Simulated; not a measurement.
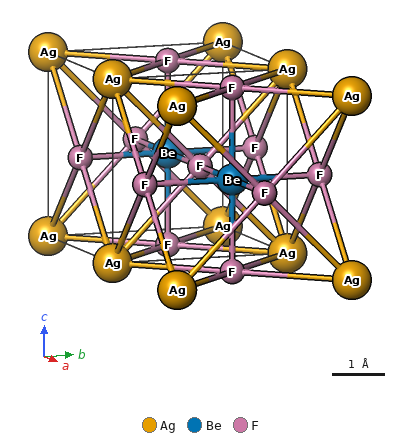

Fig. 1: The input geometry (ball-and-stick view of the cell of the calculation, repeated 2 × 1 × 1, seen slightly off an axis). An atom can appear more than once, as a periodic image.

## Single-point calculation of BeAgF$_{3}$

System: BeAgF$_{3}$ (Pm-3m, 5 atoms in the cell).
Method: DFT PBEsol, scalar-relativistic, plane waves, PAW, no spin polarisation.

### Input file
```yaml
crystal:
  lattice:
    - [3.6359612565, 0.0, 0.0]
    - [0.0, 3.6359612565, 0.0]
    - [0.0, 0.0, 3.6359612565]
  atoms:
    - { symbol: Ag, position: [0.0, 0.0, 0.0] }
    - { symbol: Be, position: [0.5, 0.5, 0.5] }
    - { symbol: F, position: [0.5, 0.5, 0.0] }
    - { symbol: F, position: [0.5, 0.0, 0.5] }
    - { symbol: F, position: [0.0, 0.5, 0.5] }
basis:
  ecutwfc: 420
kpoints:
  mp_grid: { grid: [6, 6, 6] }
hamiltonian:
  xc: pbesol
scf:
  occupations: { method: gaussian, width: 0.05 }
output:
  forces: true
  stress: true
  eigenvalues: true
```

Run on 1 thread of Arm Neoverse N1, 54 GiB of memory available, shared host.

Run as:
```bash
dft run input.yaml --threads 1 --pin off --max-ram 1228MiB --backend cpu --events-out ev --progress --plain --runs-dir out
```

### What the program printed
```
Engine: dft, aarch64-unknown-linux-gnu
Pseudopotentials: kind: paw
Pseudopotential: Ag, paw, valence charge 19, recommended cutoff 420 eV (normal), Ag.paw
Pseudopotential: Be, paw, valence charge 2, recommended cutoff 420 eV (normal), Be.paw
Pseudopotential: F, paw, valence charge 7, recommended cutoff 420 eV (normal), F.paw
Functional definition: PBEsol
  exchange = pbesol_x
  correlation = pbesol_c
Crystal: 5 atoms, lattice volume = 48.068 Å³
Basis set: ecut = 420 eV, 925 PW (Γ), exchange–correlation on 50×50×50 points (8 copies of the dense FFT grid, shifted against one another)
Bands: 26, of which v1, the nominal top of the filled ones, is band 21 counted from 1 (20 counted from 0)
Symmetry: 48 space group operations
Space group: Pm-3m (ITA 221), of the structure as read, at distance tolerance 3.6e-5 Å
k-points: 20 of 216
Non-local potential: Ag, projectors of the file, l = 0: 3, l = 1: 2, l = 2: 2, l = 3: 1
Non-local potential: Be, projectors of the file, l = 0: 2, l = 1: 2, l = 2: 1
Non-local potential: F, projectors of the file, l = 0: 2, l = 1: 2, l = 2: 1
PAW form: soft (Blöchl's): semilocal exchange-correlation on the pseudo side does not see the compensation charge
PAW frozen core: Ag, regenerated for the run's functional, and the local potential with it (the file was generated under x = pbe(κ = 0.804, μ = 0.2195149727645171), c = pbe(β = 0.06672455060314922))
PAW frozen core: Be, regenerated for the run's functional, and the local potential with it (the file was generated under x = pbe(κ = 0.804, μ = 0.2195149727645171), c = pbe(β = 0.06672455060314922))
PAW frozen core: F, regenerated for the run's functional, and the local potential with it (the file was generated under x = pbe(κ = 0.804, μ = 0.2195149727645171), c = pbe(β = 0.06672455060314922))
PAW one-centre angular grid: Ag, 590 points (default); XC on 64 Gauss nodes
PAW one-centre angular grid: Be, 110 points (default); XC on 64 Gauss nodes
PAW one-centre angular grid: F, 110 points (default); XC on 64 Gauss nodes
Initial density: superposition of atomic densities (neutral atoms: chi_scale 0, normalization atom), corrected by the library's trained network
Initial wavefunctions: pseudopotential atomic-orbital guess
Functional: x = pbesol(κ = 0.804, μ = 0.12345679012345678), c = pbesol(β = 0.046)
SCF iter   1: F=—  HF=-10015.917953 eV  |F-HF|=—  |Δ(HF+E_count)|=         —  Δρ=1.75e-2  dr2=9.35e-2  ethr=1.77e-3  ⟨swp⟩=5.7  Hψ=2201  notcnv=0
preconditioner: auto → Resta (q_TF=auto, 2.668 Å⁻¹)  ε∞=4.8  [insulator: Δε(μ)=1.907 eV  Ē_g=15.957 eV  σ=0.050 eV  W_gap=1.00  n_scr=18 (ndim 8)  ℏωp=31.2 eV  f_vac=0.001  D(μ)=0.00/eV (n_scr^D=0)  ε∞_Penn≈4.8]
SCF iter   2: F=—  HF=-10015.888507 eV  |F-HF|=—  |Δ(HF+E_count)|=   2.94e-2  Δρ=2.55e-3  dr2=1.98e-3  ethr=2.23e-4  ⟨swp⟩=2.0  Hψ=1012  notcnv=0  defer=20
SCF iter   3: F=—  HF=-10015.888545 eV  |F-HF|=—  |Δ(HF+E_count)|=   3.73e-5  Δρ=1.36e-3  dr2=5.40e-4  ethr=4.71e-6  ⟨swp⟩=2.0  Hψ=708  notcnv=0
automatic band count: iteration 3 solves 25 bands in place of 26: the levels show a gap, and the empty bands left out lie too high to hold charge; the band table lists the bands solved (type scf.n_extra_bands for more)
SCF iter   4: F=—  HF=-10015.888602 eV  |F-HF|=—  |Δ(HF+E_count)|=   5.77e-5  Δρ=3.40e-4  dr2=4.36e-5  ethr=1.28e-6  ⟨swp⟩=1.6  Hψ=657  notcnv=0
SCF iter   5: F=—  HF=-10015.889037 eV  |F-HF|=—  |Δ(HF+E_count)|=   4.34e-4  Δρ=7.52e-5  dr2=3.47e-6  ethr=1.04e-7  ⟨swp⟩=2.0  Hψ=900  notcnv=0
SCF iter   6: F=-10015.889037 eV  HF=-10015.889037 eV  |F-HF|=1.46e-8  |Δ(HF+E_count)|=   5.49e-9  Δρ=1.37e-5  dr2=7.64e-8  ethr=2.38e-10  ⟨swp⟩=4.0  Hψ=2450  notcnv=0
SCF 1 converged in 6 iterations: F = -10015.889037 eV  dr2 = 7.64e-8
  greatest PAW one-centre occupation: 1.000 electrons in one spin orbital (limit 2), on the Ag atom at site 0 (counted from 0), in its partial waves of l = 0
```

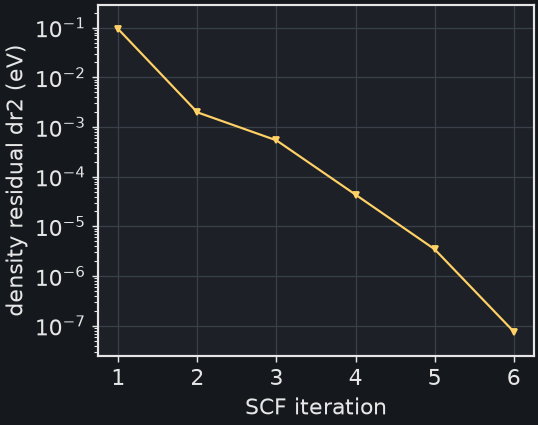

Fig. 2: Convergence of the self-consistent field: density residual dr2 against the SCF iteration. The residual falls at every step.

```
SCF converged after 6 iterations
Free energy (F): -10015.889037 eV
Harris-Foulkes:  -10015.889037 eV  (|F-HF|=1.46e-8)
Internal energy: -10015.889037 eV  (E = F + TS)
E sigma→0 (E₀):  -10015.889037 eV
Fermi energy:    9.723853 eV
--- Per-component energies (eV) ---
  E_band       = -345.369873
  E_kinetic    = 1167.731197
  E_local      = -3968.192248  (includes V_loc(G=0)·N_el)
  E_nonlocal   = 313.329506
  E_hartree    = 1657.660848
  E_xc         = -436.347452
  E_vxc        = -555.875059  (∫ρ·V_xc dr)
  E_paw        = -4477.695189  (= ΣΔE_a)
  E_vpaw       = -617.694407  (= ΣTr[D̂ρ^β])
  E_aug_tail   = 0.006559  (compensation charges beyond the density's cutoff)
  E_ewald      = -4272.841856
  E_core_change = 0.459598  (= ΣΔE_core)
  E_smearing   = -0.000000  (= −TS)
  E_closure    = 0.000000  (closes the sum)
  Σ components = -10015.889037   (vs F -10015.889037, Δ=0.00e0)
--- Forces (eV/Å), atoms counted from 1 ---
  atom   1  Ag    -0.00000000    -0.00000000     0.00000000
  atom   2  Be    -0.00000000     0.00000000     0.00000000
  atom   3  F      0.00000000     0.00000000    -0.00000000
  atom   4  F      0.00000000    -0.00000000    -0.00000000
  atom   5  F      0.00000000    -0.00000000    -0.00000000
  max |Σ_I F_I| component: 1.24e-28 eV/Å
--- Stress (GPa, compression-positive) ---
       -1.072195       0.000000       0.000000
        0.000000      -1.072195      -0.000000
       -0.000000      -0.000000      -1.072195
  P = ⅓ Tr σ = -1.0722 GPa (-10.722 kbar)
--- Band table (eV; the first three rows and the last of 20) ---
  k-point 0: bands = ["-79.5381", "-43.1271", "-43.1271", "-43.1271", "-14.8867", "-13.3539", "-13.3539", "2.0074", "2.0074", "2.0074", "5.4172", "5.4172", "5.4172", "5.6719", "5.6719", "5.6719", "7.3748", "7.3748", "7.8198", "7.8198", "7.8198", "10.7075", "17.0435", "21.9484", "21.9484"]
  k-point 1: bands = ["-79.5380", "-43.1284", "-43.1270", "-43.1270", "-14.8017", "-13.4594", "-13.3473", "2.0748", "2.0748", "2.1873", "5.0885", "5.2270", "5.2373", "5.2373", "5.5680", "5.5680", "7.5010", "7.7207", "7.8295", "8.0772", "8.0772", "11.3752", "17.2803", "20.4259", "21.9026"]
  k-point 2: bands = ["-79.5380", "-43.1309", "-43.1269", "-43.1269", "-14.5747", "-13.7268", "-13.3340", "2.2216", "2.2216", "2.6876", "4.3347", "4.6130", "4.9531", "4.9531", "5.3456", "5.3456", "7.7633", "7.8489", "8.2313", "8.5244", "8.5244", "12.9090", "17.2122", "18.8979", "21.8081"]
  k-point 19: bands = ["-79.5377", "-43.1312", "-43.1312", "-43.1312", "-13.8808", "-13.8808", "-13.8808", "0.4660", "3.0709", "3.0709", "3.0709", "5.2426", "5.2426", "6.3333", "6.3333", "6.3333", "7.7400", "7.7400", "7.7400", "8.1334", "8.1334", "14.0260", "18.0213", "18.0213", "18.0213"]
```

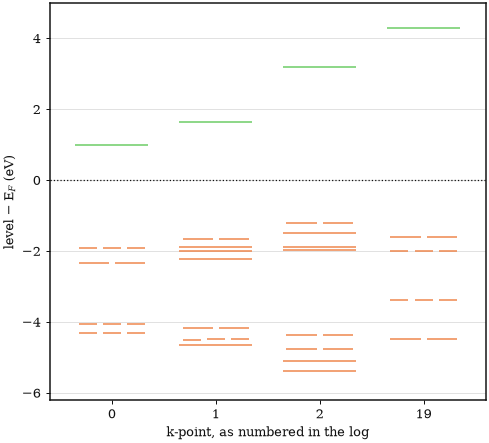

Fig. 3: Kohn–Sham levels near the Fermi level (dotted) at the few k-points that the log prints; levels within 0.02 eV of each other stand side by side. Among these points the highest filled and lowest empty levels are 2.18 eV apart; the gap on the full mesh, 1.97 eV, has an edge at a point that isn't printed.

### Summary

| quantity | value |
| --- | --- |
| outcome | converged |
| space group (tolerance 0.01 Å) | Pm-3m (221) |
| electrons treated | 42 |
| free energy | −10015.8890 eV |
| Fermi energy | 9.724 eV |
| gap on the k-point mesh | 1.97 eV |
| pressure | −1.07 GPa |
| largest force (length of the vector) | under 0.001 eV/Å |
| wall time | 3.3 s |
| peak memory | 0.3 GiB |
